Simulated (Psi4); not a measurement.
## SnCl2: single-point calculation (part 1 of 2)

The run: single-point calculation of SnCl2. Method and program: OREMP2/def2-SVP, RHF, core potentials def2 (Psi4 1.11).

The geometry comes from this level: PBE0-D4/def2-TZVP.

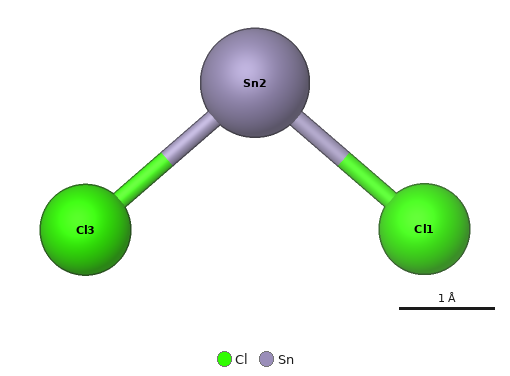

Fig. 1: The input geometry (ball-and-stick view, seen on its broad side; atoms are numbered from 1 in the order of the input). Sticks mark near contacts.

Input file (job.dat):
```
memory 1600 mb

molecule {
  0 1
  Cl     2.18112189     2.30678868     1.42863295
  Sn    -1.50592275     0.98057889    -0.71167086
  Cl    -0.69579716    -3.41001079    -0.74190648
  units au
}

set {
  basis def2-SVP
  reference rhf
  scf_type disk_df
  cc_type conv
}

result, w = energy("oremp2", return_wfn=True)
print_variables()
```

Hardware: 1 thread of AMD EPYC (Zen 3), 64 GiB of memory available, shared host.

Command:
```bash
psi4 -n 1 job.dat job.out
```

What the program printed:
```
Psi4 1.11 release

   => Loading Basis Set <=

    Name: DEF2-SVP
    Role: ORBITAL
    Keyword: BASIS

    !!!  WARNING: ECP capability is in beta. Please check occupations closely.  !!!

         ---------------------------------------------------------
                                   SCF
                              RHF Reference
                        1 Threads,   1525 MiB Core
         ---------------------------------------------------------

  ==> Geometry <==

    Molecular point group: cs
    Full point group: Cs

    Geometry (in Bohr), charge = 0, multiplicity = 1:

       Center              X                  Y                   Z               Mass
    ------------   -----------------  -----------------  -----------------  -----------------
         CL           3.347916131238     1.899005561917     0.000000000000    34.968852682000
         SN          -0.913499527611     0.566951671842     0.000000000000   119.902201630000
         CL          -0.215682839383    -3.842985660144     0.000000000000    34.968852682000

  Running in cs symmetry.

  Rotational constants: A =      0.16002  B =      0.07539  C =      0.05125 [cm^-1]
  Rotational constants: A =   4797.17458  B =   2260.14020  C =   1536.31905 [MHz]
  Nuclear repulsion =  210.297974702408681

  Charge       = 0
  Multiplicity = 1
  Electrons    = 56
  Nalpha       = 28
  Nbeta        = 28

  ==> Algorithm <==

  SCF Algorithm Type is DISK_DF.
  DIIS enabled.
  MOM disabled.
  Fractional occupation disabled.
  Guess Type is SAD.
  Energy threshold   = 1.00e-08
  Density threshold  = 1.00e-08
  Integral threshold = 1.00e-12

  ==> Primary Basis <==

  Basis Set: DEF2-SVP
    Blend: DEF2-SVP
    Number of shells: 26
    Number of basis functions: 62
    Number of Cartesian functions: 66
    Spherical Harmonics?: true
    Max angular momentum: 2

  Core potential: DEF2-SVP
    Number of shells: 4
    Number of ECP primitives: 18
    Number of ECP core electrons: 28
    Max angular momentum: 3

   => Loading Basis Set <=

    Name: (DEF2-SVP AUX)
    Role: JKFIT
    Keyword: DF_BASIS_SCF

  ==> Integral Setup <==

  ==> DiskDFJK: Density-Fitted J/K Matrices <==

    J tasked:                  Yes
    K tasked:                  Yes
    wK tasked:                  No
    Integrals threads:           1
    Memory [MiB]:             1144
    Algorithm:                Core
    Integral Cache:           NONE
    Schwarz Cutoff:          1E-12
    Fitting Condition:       1E-10

   => Auxiliary Basis Set <=

  Basis Set: (DEF2-SVP AUX)
    Blend: DEF2-UNIVERSAL-JKFIT
    Number of shells: 122
    Number of basis functions: 474
    Number of Cartesian functions: 619
    Spherical Harmonics?: true
    Max angular momentum: 5

  Minimum eigenvalue in the overlap matrix is 2.8770825775E-02.
  Reciprocal condition number of the overlap matrix is 8.8282716906E-03.
    Using symmetric orthogonalization.

  ==> Pre-Iterations <==

  SCF Guess: Superposition of Atomic Densities via on-the-fly atomic UHF (no occupation information).

   -------------------------
    Irrep   Nso     Nmo
   -------------------------
     A'        44      44
     A"        18      18
   -------------------------
    Total      62      62
   -------------------------

  ==> Iterations <==

                           Total Energy        Delta E     RMS |[F,P]|

   @DF-RHF iter SAD: -1130.41024723925034   -1.13041e+03   0.00000e+00
   @DF-RHF iter   1: -1132.12709120571412   -1.71684e+00   5.33927e-03 DIIS/ADIIS
   @DF-RHF iter   2: -1132.16406717341147   -3.69760e-02   2.08617e-03 DIIS/ADIIS
   @DF-RHF iter   3: -1132.16894067597877   -4.87350e-03   3.32498e-04 DIIS/ADIIS
   @DF-RHF iter   4: -1132.16925512173975   -3.14446e-04   1.35031e-04 DIIS/ADIIS
   @DF-RHF iter   5: -1132.16933058118207   -7.54594e-05   3.12477e-05 DIIS
   @DF-RHF iter   6: -1132.16933540564605   -4.82446e-06   8.04989e-06 DIIS
   @DF-RHF iter   7: -1132.16933576083125   -3.55185e-07   2.30721e-06 DIIS
   @DF-RHF iter   8: -1132.16933578998123   -2.91500e-08   5.10938e-07 DIIS
   @DF-RHF iter   9: -1132.16933579136821   -1.38698e-09   1.06511e-07 DIIS
   @DF-RHF iter  10: -1132.16933579143051   -6.23004e-11   2.03329e-08 DIIS
   @DF-RHF iter  11: -1132.16933579143324   -2.72848e-12   4.34820e-09 DIIS
  Energy and wave function converged.

  ==> Post-Iterations <==

    Orbital Energies [Eh]
    ---------------------

    Doubly Occupied:

       1Ap  -104.768842     2Ap  -104.768806     3Ap   -10.531578
       4Ap   -10.531573     5Ap    -8.005740     6Ap    -8.005735
       1App   -8.003817     2App   -8.003811     7Ap    -8.003501
       8Ap    -8.003494     9Ap    -5.923107     3App   -4.113511
      10Ap    -4.109452    11Ap    -4.105976    12Ap    -1.381608
       4App   -1.378165    13Ap    -1.377592     5App   -1.374347
      14Ap    -1.369316    15Ap    -1.065570    16Ap    -1.045060
      17Ap    -0.620843    18Ap    -0.492929    19Ap    -0.470479
       6App   -0.463332     7App   -0.443179    20Ap    -0.433305
      21Ap    -0.371431

    Virtual:

       8App   -0.010000    22Ap     0.081308    23Ap     0.105525
      24Ap     0.246662     9App    0.336842    25Ap     0.342459
      26Ap     0.347121    10App    0.466680    11App    0.471891
      27Ap     0.481199    28Ap     0.547666    29Ap     0.637798
      30Ap     0.798587    31Ap     0.862811    32Ap     1.041237
      12App    1.054044    13App    1.054921    33Ap     1.055987
      34Ap     1.058035    14App    1.081731    15App    1.083278
      35Ap     1.092125    36Ap     1.094024    37Ap     1.159350
      16App    1.204470    38Ap     1.231718    17App    1.241104
      39Ap     1.276837    40Ap     1.510806    41Ap     1.534222
      18App   14.872016    42Ap    15.189464    43Ap    15.385540
      44Ap    52.156268

    Final Occupation by Irrep:
             Ap   App
    DOCC [    21,    7 ]
    NA   [    21,    7 ]
    NB   [    21,    7 ]

  @DF-RHF Final Energy: -1132.16933579143324

   => Energetics <=

    Nuclear Repulsion Energy =            210.2979747024086805
    One-Electron Energy =               -2066.6024234064966549
    Two-Electron Energy =                 724.1351129126547903
    Total Energy =                      -1132.1693357914332410

Computation Completed

Properties will be evaluated at   0.000000,   0.000000,   0.000000 [a0]

Properties computed using the SCF density matrix

 Multipole Moments:

 ------------------------------------------------------------------------------------
     Multipole            Electronic (a.u.)      Nuclear  (a.u.)        Total (a.u.)
 ------------------------------------------------------------------------------------

 L = 1.  Multiply by 2.5417464519 to convert [e a0] to [Debye]
 Dipole X            :        -34.3195900           33.1509764           -1.1686136
 Dipole Y            :         21.3000707          -20.5747249            0.7253458
 Dipole Z            :          0.0000000            0.0000000            0.0000000
 Magnitude           :                                                    1.3754215

 ------------------------------------------------------------------------------------

	total time  =          2 seconds =       0.03 minutes
 MINTS: Wrapper to libmints.

   Calculation information:
      Number of threads:                 1
      Number of atoms:                   3
      Number of AO shells:              26
      Number of SO shells:              26
      Number of primitives:             59
      Number of atomic orbitals:        66
      Number of basis functions:        62

      Number of irreps:                  2
      Integral cutoff                 1.00e-12
      Number of functions per irrep: [  44   18 ]

 OEINTS: Overlap, kinetic, potential, dipole, and quadrupole integrals
         stored in file 35.

      Computing two-electron integrals...done
      Computed 825881 non-zero two-electron integrals.
        Stored in file 33.

  Module OCC Options:
  ----------------------------------------------------------------------------
  ACTIVE                        => (empty)
  BASIS_RELATIVISTIC            => (empty)
  BENCH                         => (empty)
  CACHELEVEL                    => (empty)
  CCL_ENERGY                    => (empty)
  CC_MAXITER                    => (empty)
  CC_TYPE                       => CONV            !
  CEPA_OS_SCALE                 => (empty)
  CEPA_SOS_SCALE                => (empty)
  CEPA_SS_SCALE                 => (empty)
  CEPA_TYPE                     => (empty)
  CI_TYPE                       => (empty)
  CUBEPROP_BASIS_FUNCTIONS      => (empty)
  CUBEPROP_FILEPATH             => (empty)
  CUBEPROP_ISOCONTOUR_THRESHOLD => (empty)
  CUBEPROP_ORBITALS             => (empty)
  CUBEPROP_TASKS                => (empty)
  CUBIC_BASIS_TOLERANCE         => (empty)
  CUBIC_BLOCK_MAX_POINTS        => (empty)
  CUBIC_GRID_OVERAGE            => (empty)
  CUBIC_GRID_SPACING            => (empty)
  CUTOFF                        => (empty)
  DDX                           => (empty)
  DEBUG                         => (empty)
  DERTYPE                       => (empty)
  DF_BASIS_CC                   => (empty)
  DIE_IF_NOT_CONVERGED          => (empty)
  DIIS_MAX_VECS                 => (empty)
  DIIS_MIN_VECS                 => (empty)
  DKH_ORDER                     => (empty)
  DOCC                          => (empty)
  DO_DIIS                       => (empty)
  DO_LEVEL_SHIFT                => (empty)
  DO_SCS                        => (empty)
  DO_SOS                        => (empty)
  E3_SCALE                      => (empty)
  EA_POLES                      => (empty)
  EKT_EA                        => (empty)
  EKT_IP                        => (empty)
  EP_EA_POLES                   => (empty)
  EP_IP_POLES                   => (empty)
  EP_MAXITER                    => (empty)
  EXTERNAL_POTENTIAL_SYMMETRY   => (empty)
  E_CONVERGENCE                 => 1e-06           !
  FREEZE_CORE                   => (empty)
  FREEZE_CORE_POLICY            => (empty)
  FROZEN_DOCC                   => (empty)
  FROZEN_UOCC                   => (empty)
  INTEGRAL_PACKAGE              => (empty)
  IP_POLES                      => (empty)
  LEVEL_SHIFT                   => (empty)
  LITERAL_CFOUR                 => (empty)
  LS_THC_BASIS_TOLERANCE        => (empty)
  LS_THC_DF                     => (empty)
  LS_THC_PRUNING_SCHEME         => (empty)
  LS_THC_RADIAL_POINTS          => (empty)
  LS_THC_SPHERICAL_POINTS       => (empty)
  LS_THC_S_EPSILON              => (empty)
  LS_THC_WEIGHTS_TOLERANCE      => (empty)
  MAT_NUM_COLUMN_PRINT          => (empty)
  MAX_MOGRAD_CONVERGENCE        => (empty)
  MAX_RADIAL_MOMENT             => (empty)
  MBIS_D_CONVERGENCE            => (empty)
  MBIS_MAXITER                  => (empty)
  MBIS_PRUNING_SCHEME           => (empty)
  MBIS_RADIAL_POINTS            => (empty)
  MBIS_SPHERICAL_POINTS         => (empty)
  MOGRAD_DAMPING                => (empty)
  MOLDEN_WITH_VIRTUAL           => (empty)
  MO_MAXITER                    => (empty)
```

Time and hardware: the Psi4 run behind this (3 atoms in its input) took 14 s of wall time on one thread of AMD EPYC 7R13 (Zen 3). The machine was shared, so the time is rough.
